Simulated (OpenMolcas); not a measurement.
**GaF: geometry relaxation (part 1 of 2)**

The run: geometry relaxation of GaF, SMILES [F][Ga]. Method and program: CASSCF/ANO-S-VDZP (OpenMolcas 26.06).

The run did not end well. The geometry comes from this level: PBE0-D4/def2-TZVP.

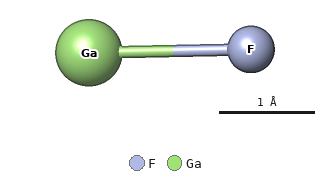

*The input geometry (ball-and-stick view, seen at an oblique angle). Sticks mark near contacts.*

Bond lengths as drawn: F–Ga 1.79 Å.

## Input file
```
&GATEWAY
  XBAS
  F.ANO-S-VDZP
  Ga.ANO-S-VDZP
  End of Basis
  ZMAT
  F1
  Ga2 1 1.78655
  End of ZMAT
  RICD
>>> COPY $CurrDir/step2.RasOrb $Project.RasOrb
>>> EXPORT MOLCAS_MAXITER=40
>>> Do While

&SEWARD

&RASSCF
  FileOrb
  $Project.RasOrb
  Spin
  1
  Nactel
  8 0 0
  Inactive
  16
  Ras2
  8
  CIRoot
  3 3 1
  RlxRoot
  2
  OrbListing
  Nothing

&SLAPAF
>>> EndDo
```

Run on 1 thread of Arm Neoverse V1, 24 GiB of memory available, shared host.

Launched with:
```bash
export MOLCAS_MEM=1860
pymolcas step3.input > step3.log
```

## What the program printed
```
--- Start Module: gateway ---

                                              &GATEWAY

                       available to each process: 1.9 GB of memory, 1 thread

++    Symmetry information:
      ---------------------

                    Character Table for C1

                             E
                    a        1  x, y, xy, Rz, z, xz, Ry, yz, Rx, I
--

++    Basis set information:
      ----------------------

      Basis set label: F.ANO-S...3S2P1D.

      Electronic valence basis set:
      ------------------
      Associated Effective Charge   9.000000 au
      Associated Actual Charge      9.000000 au
      Nuclear Model: Point charge

      Shell  nPrim  nBasis  Cartesian Spherical Contaminant
         s      10       3        X
         p       6       2        X
         d       3       1                 X

      Basis set label: GA.ANO-S...5S4P2D.

      Electronic valence basis set:
      ------------------
      Associated Effective Charge  31.000000 au
      Associated Actual Charge     31.000000 au
      Nuclear Model: Point charge

      Shell  nPrim  nBasis  Cartesian Spherical Contaminant
         s      17       5        X
         p      15       4        X
         d       9       2                 X
--

++    Molecular structure info:
      -------------------------

                    ************************************************
                    **** Cartesian Coordinates / bohr, angstrom ****
                    ************************************************

     Center  Label                x              y              z                     x              y              z
        1      F1               0.000000       0.000000       0.000000              0.000000       0.000000       0.000000
        2      GA2              0.000000       0.000000       3.376090              0.000000       0.000000       1.786550
--

            Nuclear Potential Energy             82.63997187 au

--- Stop Module: gateway /rc=_RC_ALL_IS_WELL_ ---
--- Module gateway spent 1 second ---

>>> COPY step2.RasOrb step3.RasOrb

>>> EXPORT MOLCAS_MAXITER = 40

--- Start Module: seward ---

                                              &SEWARD

                       available to each process: 1.9 GB of memory, 1 thread

               SEWARD will generate:
                  Multipole Moment integrals up to order  2
                  Kinetic Energy integrals
                  Nuclear Attraction integrals (point charge)
                  One-Electron Hamiltonian integrals
                  Velocity integrals
                  Orbital angular momentum around (  0.0000   0.0000   2.6466 )
                  Velocity quadrupole around (  0.0000   0.0000   2.6466 )
                  RI decomposed two-electron repulsion integrals stored Cholesky style
                   - acCD auxiliary basis
                   - CD Threshold:   1.00E-04

                   Integrals are discarded if absolute value <: 1.00E-14
                   Integral cutoff threshold is set to       <: 1.00E-16

            Nuclear Potential Energy             82.63997187 au

      Basis set specifications :
      Symmetry species         a
      Basis functions           41

--- Stop Module: seward /rc=_RC_ALL_IS_WELL_ ---

--- Start Module: rasscf ---

                                              &RASSCF

                       available to each process: 1.9 GB of memory, 1 thread

      Header of the ONEINT file:
      --------------------------

      OrdInt status: non-squared

      Cartesian coordinates in angstrom:
      -----------------------------------------------------
      No.  Label        X            Y            Z
      -----------------------------------------------------
       1   F1         0.00000000   0.00000000   0.00000000
       2   GA2        0.00000000   0.00000000   1.78655000
      -----------------------------------------------------
      Nuclear repulsion energy =   82.63997187

++    Wave function specifications:
      -----------------------------

      Number of closed shell electrons          32
      Number of electrons in active shells       8
      Max number of holes in RAS1 space          0
      Max nr of electrons in RAS3 space          0
      Number of inactive orbitals               16
      Number of active orbitals                  8
      Number of secondary orbitals              17
      Spin quantum number                      0.0
      State symmetry                             1
--

++    Orbital specifications:
      -----------------------

      Symmetry species                           1
                                                 a
      Frozen orbitals                            0
      Inactive orbitals                         16
      Active orbitals                            8
      RAS1 orbitals                              0
      RAS2 orbitals                              8
      RAS3 orbitals                              0
      Secondary orbitals                        17
      Deleted orbitals                           0
      Number of basis functions                 41
--

++    CI expansion specifications:
      ----------------------------

      Number of CSFs                          1764
      Number of spin combinations             2485
      Number of determinants                  4900
      Number of root(s) required                 3
      Root chosen for geometry opt.              2
      CI roots used                              1     2     3
      weights                                0.333 0.333 0.333
      highest root included in the CI            3
      max. size of the explicit Hamiltonian    200
--

++    Optimization specifications:
      ----------------------------

      RASSCF algorithm: LK RI/DF
      Maximum number of macro iterations       200
      Maximum number of SX iterations          100
      Threshold for RASSCF energy            1.000E-08
      Threshold for max MO rotation          1.000E-01
      Threshold for max BLB element          1.000E-04
      Level shift parameter                  5.000E-01
      Make Quasi-Newton update
--

      The MO-coefficients are taken from the file:
      step3.RasOrb
      Title: RASSCF average (pseudo-natural) orbitals

      Total molecular charge    0.00

      ************************************************************************************************************************
      *                                            Wave function control section                                             *
      ************************************************************************************************************************

                                         RASSCF iterations: Energy and convergence statistics
                                         ----------------------------------------------------

          iter iter root      energy       change     param      element    value   shift minimum  type update hh:mm:ss
 Nr of preliminary CI iterations:   5
      Total energies have been shifted. Add                -2000.00 au
        1   1    5    0   -22.71667977    0.00E+00  -2.79E-04   19  35 1 -1.60E-04*  0.26   0.00    SX    NO    0:00:00
        2   1    5    0   -22.71667991   -1.45E-07*  1.13E-04   22  35 1  3.59E-05   0.26   0.00    SX    NO    0:00:00
        3   2    5    0   -22.71668434   -4.42E-06* -1.88E-04   20  34 1  6.04E-05   0.26   0.00    SX    NO    0:00:00
        4   6    5    0   -22.71668692   -2.58E-06* -1.34E-04   18  33 1 -7.25E-05   0.26   0.00    SX    NO    0:00:00
        5   3    4    0   -22.71668696   -3.83E-08*  1.39E-04   19  35 1  3.52E-05   0.26   1.66    QN   YES    0:00:00
        6   3    4    0   -22.71668697   -1.42E-08*  3.49E-05   11  36 1  1.90E-05   0.26   1.05    QN   YES    0:00:00
        7   1    4    0   -22.71668697   -9.70E-10   4.57E-05   11  36 1 -1.30E-05   0.26   2.50    QN   YES    0:00:00
      Convergence after  7 iterations
        8   1    4    0   -22.71668697   -7.91E-10   4.57E-05   19  35 1 -4.85E-06   0.26   2.50    QN   YES    0:00:00

      ************************************************************************************************************************
                                                      Wave function printout:
                       occupation of active orbitals, and spin coupling of open shells (u,d: Spin up or down)
      ************************************************************************************************************************

      Note: transformation to natural orbitals
      has been made, which may change the order of the CSFs.

      printout of CI-coefficients larger than  0.05 for root  1
      energy=   -2022.860071
      conf/sym  11111111     Coeff  Weight
             1  22220000  -0.97325 0.94722
            18  22202000   0.08255 0.00681
            20  22200200   0.07280 0.00530
            48  u22d2000  -0.05122 0.00262
            97  20220002   0.05474 0.00300
           113  02220020   0.05440 0.00296

      printout of CI-coefficients larger than  0.05 for root  2
      energy=   -2022.649511
      conf/sym  11111111     Coeff  Weight
             2  222ud000   0.97581 0.95220
            51  u22du0d0  -0.08104 0.00657
           291  202ud002  -0.05212 0.00272
           320  022ud020  -0.06423 0.00413

      printout of CI-coefficients larger than  0.05 for root  3
      energy=   -2022.640479
      conf/sym  11111111     Coeff  Weight
             3  222u0d00  -0.97604 0.95265
            52  u22d0ud0   0.08628 0.00744
            80  u2d20200  -0.06028 0.00363
           112  02220ud0   0.05074 0.00257
           132  u22u0dd0  -0.05152 0.00265
           292  202u0d02   0.05341 0.00285
           321  022u0d20   0.06555 0.00430

      Natural orbitals and occupation numbers for root  1
      sym 1:   1.975626   1.973938   1.988155   1.956917   0.034410   0.028355   0.030246   0.012352

      Natural orbitals and occupation numbers for root  2
      sym 1:   1.954981   1.977463   1.987394   1.008455   1.003343   0.016569   0.033366   0.018429

      Natural orbitals and occupation numbers for root  3
      sym 1:   1.953546   1.974225   1.991417   1.008516   0.003552   1.007608   0.034733   0.026404

      ************************************************************************************************************************
      *                                                    Final results                                                     *
      ************************************************************************************************************************

++    Final optimization conditions:
      ------------------------------

      Average CI energy                           -2022.71668697
      RASSCF energy for state  2                  -2022.64951061
      Super-CI energy                                -0.00000000
      RASSCF energy change                            0.00000000
      Max change in MO coefficients              -4.458E-05
      Max non-diagonal density matrix element     4.575E-05
      Maximum BLB matrix element                 -4.852E-06
      (orbital pair  19,  35 in symmetry   1)
      Norm of electronic gradient            7.152E-02
--

      Final state energy(ies):
      ------------------------

::    RASSCF root number  1 Total energy:  -2022.86007117
::    RASSCF root number  2 Total energy:  -2022.64951061
::    RASSCF root number  3 Total energy:  -2022.64047915
      Von Neumann Entropy (Root   1) =  0.40008

      Mulliken population analysis for root number:  1
      -----------------------------------------------

++    Molecular charges:
      ------------------

      Mulliken charges per centre
      ---------------------------

                F1      GA2
      Total    9.5805 30.4195

      N-E     -0.5805  0.5805

      Total electronic charge=   40.000000

      Total            charge=   -0.000000
--

      Expectation values of various properties for root number:  1
      -----------------------------------------------------------

++    Molecular properties:
      ---------------------

      Charge (e):
                      =   -0.0000
      Dipole Moment (debye):
      Origin of the operator (angstrom)=    0.0000    0.0000    1.4005
                   X=  3.3451E-09               Y= -5.1643E-10               Z=  1.6199E+00           Total=  1.6199E+00
      Quadrupole Moment (debye*angstrom):
      Origin of the operator (angstrom)=    0.0000    0.0000    1.4005
                  XX= -1.9365E+01              XY=  1.6418E-02              XZ= -1.7594E-10              YY= -1.9294E+01
                  YZ=  5.7359E-11              ZZ= -2.7512E+01
      In traceless form (debye*angstrom)
                  XX=  4.0379E+00              XY=  2.4628E-02              XZ= -2.6391E-10              YY=  4.1451E+00
                  YZ=  8.6039E-11              ZZ= -8.1830E+00
--

      LoProp population analysis for root number:  1
      -----------------------------------------------

++    LoProp analysis:
      ----------------

++    Static properties:
      ------------------

      LoProp Charges per center

                   F1       GA2
      Nuclear      9.0000  31.0000
      Electronic  -9.5371 -30.4629

      Total       -0.5371   0.5371
--

      Natural Bond Order analysis for root number:  1

++    Natural Bond Order analysis
      ---------------------------
      Based on LoProp computed density
      -------------------------------------------------------------------------------------
      Atom A       Atom B       Bond Order
      -------------------------------------------------------------------------------------
      NBO located      1.000 non-bonded electrons on atom F1
      NBO located      1.013 non-bonded electrons on atom F1
      NBO located      0.988 non-bonded electrons on atom F1
      NBO located      0.983 non-bonded electrons on atom F1
      NBO located      0.997 non-bonded electrons on atom GA2
      NBO located      0.998 non-bonded electrons on atom GA2
      NBO located      0.998 non-bonded electrons on atom GA2
      NBO located      1.000 non-bonded electrons on atom GA2
      NBO located      0.999 non-bonded electrons on atom GA2
      NBO located      0.999 non-bonded electrons on atom GA2
      NBO located      1.000 non-bonded electrons on atom GA2
      NBO located      1.000 non-bonded electrons on atom GA2
      NBO located      1.000 non-bonded electrons on atom GA2
      NBO located      1.000 non-bonded electrons on atom GA2
      NBO located      1.000 non-bonded electrons on atom GA2
      NBO located      1.000 non-bonded electrons on atom GA2
      NBO located      1.000 non-bonded electrons on atom GA2
      NBO located      1.000 non-bonded electrons on atom GA2
      The remaining    2.152 electrons are to be considered as diffuse
--

--

      Von Neumann Entropy (Root   2) =  1.27281

      Mulliken population analysis for root number:  2
      -----------------------------------------------

++    Molecular charges:
      ------------------

      Mulliken charges per centre
      ---------------------------

                F1      GA2
      Total    9.4103 30.5897

      N-E     -0.4103  0.4103

      Total electronic charge=   40.000000

      Total            charge=   -0.000000
--
```

Run time: the OpenMolcas run behind this (2 atoms in its input) lasted 6.9 s of wall time on one thread of Arm Neoverse V1. The machine was shared with other jobs.
